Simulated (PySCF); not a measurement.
C$_{3}$H$_{10}$OSi: excited-state calculation

C$_{3}$H$_{10}$OSi (trimethylsilanol), SMILES C[Si](C)(C)O, computed with TDDFT BHandHLYP/def2-SVPD, vertical, gas phase, core orbitals frozen in the response (PySCF 2.14.0).

The geometry comes from this level: PBE0-D3(BJ)/def2-SVP.

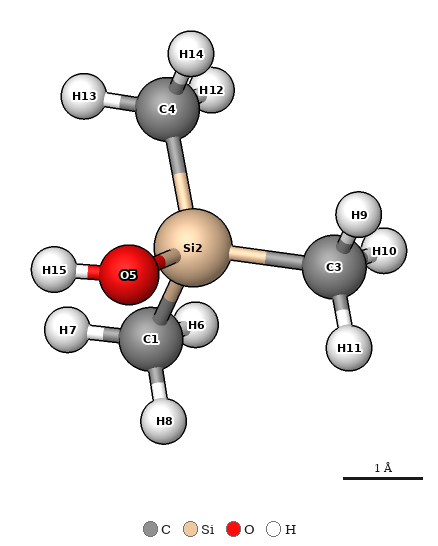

The structure as given in the input (ball-and-stick view, seen at a tilt; atoms are numbered from 1 in the order of the input).

Input file
```
{"job": {"kind": "uv", "xc": "BHandHLYP", "basis": "def2-SVPD", "ip": true}, "charge": 0, "multiplicity": 1}
C     -0.875229     0.734302    -1.361384
Si    -0.165656     0.071178     0.246425
C     -0.357753    -1.783662     0.343215
C      1.642293     0.564532     0.378119
O     -1.032439     0.667230     1.556339
H     -0.345516     0.308491    -2.229385
H     -0.784040     1.830771    -1.426931
H     -1.941876     0.478301    -1.458845
H      0.039332    -2.170715     1.294242
H      0.184158    -2.278111    -0.478638
H     -1.418638    -2.069725     0.274315
H      2.224794     0.148596    -0.460150
H      1.768139     1.659672     0.353620
H      2.085795     0.195529     1.315947
H     -1.048522     1.622667     1.655624
```

The first line tells a small driver script what to run in PySCF; the rest is the geometry in Å.

Run as:
```bash
OMP_NUM_THREADS=1 python <driver script> task.json out
```

Log
```
coarse grid: 12168 points
cycle   1  E = -484.6478468093  dE =  1.891e-01  |g| = 6.794e-01  |ddm| = 4.766e+00
cycle   2  E = -484.6340718473  dE =  1.377e-02  |g| = 7.587e-01  |ddm| = 1.581e+00
cycle   3  E = -484.7445980339  dE = -1.105e-01  |g| = 7.903e-02  |ddm| = 7.943e-01
cycle   4  E = -484.7457847386  dE = -1.187e-03  |g| = 2.775e-02  |ddm| = 1.250e-01
cycle   5  E = -484.7459869238  dE = -2.022e-04  |g| = 2.634e-03  |ddm| = 3.762e-02
cycle   6  E = -484.7459887130  dE = -1.789e-06  |g| = 4.864e-04  |ddm| = 6.671e-03
final grid: 110480 points
cycle   7  E = -484.7957379298  dE = -1.501e-05  |g| = 2.404e-03  |ddm| = 5.437e-02
cycle   8  E = -484.7957385367  dE = -6.070e-07  |g| = 1.942e-03  |ddm| = 7.750e-03
cycle   9  E = -484.7957395276  dE = -9.909e-07  |g| = 8.241e-05  |ddm| = 2.398e-03
cycle  10  E = -484.7957395304  dE = -2.800e-09  |g| = 4.573e-05  |ddm| = 3.224e-04
cycle  11  E = -484.7957395309  dE = -4.436e-10  |g| = 1.371e-05  |ddm| = 5.755e-05
```

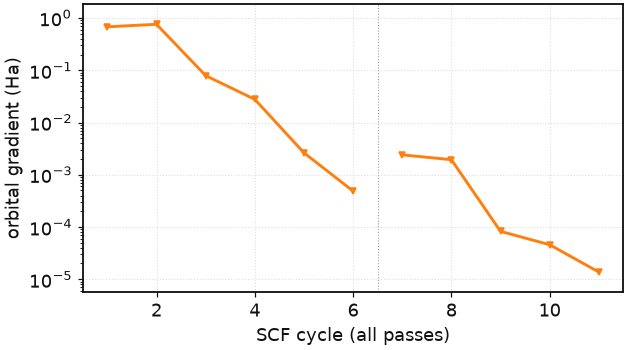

Convergence of the self-consistent field: orbital gradient against the SCF cycle. The dotted line marks the change from a coarse to the final integration grid. The first 6 cycles use a coarse grid, the final grid takes over at cycle 7, and the field converges after 11 cycles in all.

```
converged SCF energy = -484.7957395309

Static polarisability (au): isotropic 65.244, principal 61.372 66.914 67.446

Singlet excitations
state   eV       nm        f      main configurations
  1   7.6024    163.1   0.05189   H->L 0.86
  2   8.1534    152.1   0.07139   H-1->L 0.92
  3   8.4891    146.1   0.03585   H->L+1 0.60, H-2->L 0.15
  4   8.8715    139.8   0.04010   H-1->L+1 0.72, H-3->L 0.12
  5   9.1932    134.9   0.02609   H->L+2 0.79
  6   9.2043    134.7   0.00042   H->L+3 0.45, H->L+1 0.22, H-2->L 0.19
  7   9.3786    132.2   0.02180   H-2->L 0.37, H->L+3 0.35
  8   9.5121    130.3   0.04311   H-3->L 0.49, H-1->L+3 0.19, H-3->L+1 0.11
  9   9.5265    130.1   0.01857   H-1->L+3 0.63, H-3->L 0.10
 10   9.5696    129.6   0.01573   H-1->L+2 0.88

Triplet excitations (Tamm-Dancoff, eV): 7.3460 7.9509 8.2123 8.5708
Vertical ionisation energy (delta-SCF) = 10.3007 eV
```

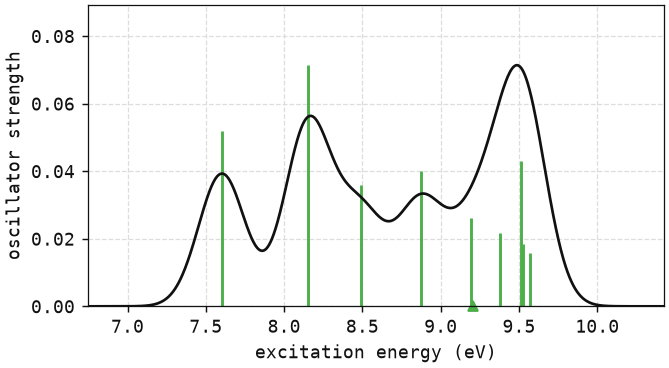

Computed excitations as sticks (degenerate states added up, dark ones marked on the axis), with a Gaussian envelope of 0.35 eV full width at half maximum, scaled to the tallest. Of the 10 states the lowest lies at 7.60 eV (f = 0.052); the strongest line is at 8.15 eV, or 152 nm (f = 0.071).

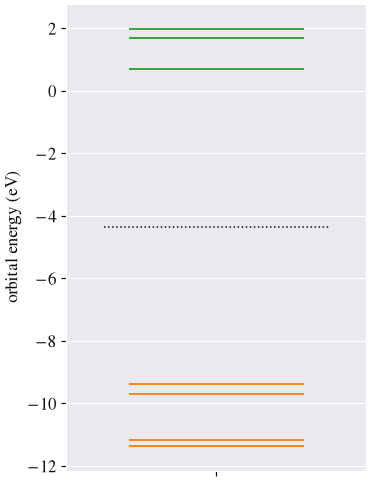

Orbital energies near the frontier; the dotted line parts filled from empty levels, and levels within 0.02 eV of each other stand side by side. Highest filled −9.39 eV, lowest empty 0.70 eV, 10.09 eV apart.

Key numbers

- outcome: converged
- total energy: −484.795740 hartree
- HOMO: −9.39 eV
- LUMO: 0.70 eV
- dipole moment: 1.47 D
- mean polarisability: 65.24 a.u.
- vertical ionisation energy: 10.30 eV
- lowest singlet excitation: 7.60 eV
- hardware: 1 CPU thread, shared host
- wall time: 42 s
- peak memory: 0.8 GiB

Hardware: one thread of Intel Xeon 6975P-C. The machine was shared with other jobs.
